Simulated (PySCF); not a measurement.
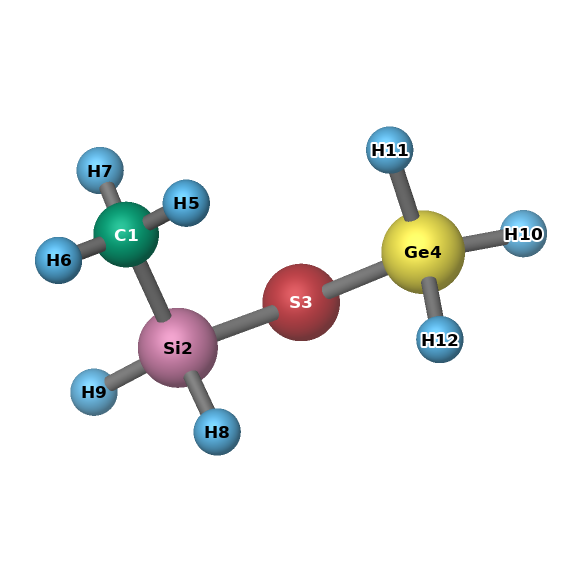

The computed structure is the end point of a PBE0-D3(BJ)/def2-SVP optimisation. No frequency run is at hand to confirm it as a minimum. Level of theory: delta-SCF UKS PBE, pcX-2 on the ionised atom, pcseg-1 elsewhere, spin-free X2C (PySCF 2.14.0).

Give the core-electron binding energies (to vacuum; p and d levels without spin–orbit splitting) of C1 1s, Si2 1s, Si2 2p, S3 1s, S3 2p.

| atom | level | binding energy (eV) |
| --- | --- | --- |
| C1 | 1s | 289.5 |
| Si2 | 1s | 1843.4 |
| Si2 | 2p | 106.4 |
| S3 | 1s | 2472.1 |
| S3 | 2p | 168.0 |

The PySCF run behind this (12 atoms in its input) needed 19 s (wall time) on one thread of Arm Neoverse V1, with a peak memory of 0.52 GiB. The host was shared, so the time is rough.
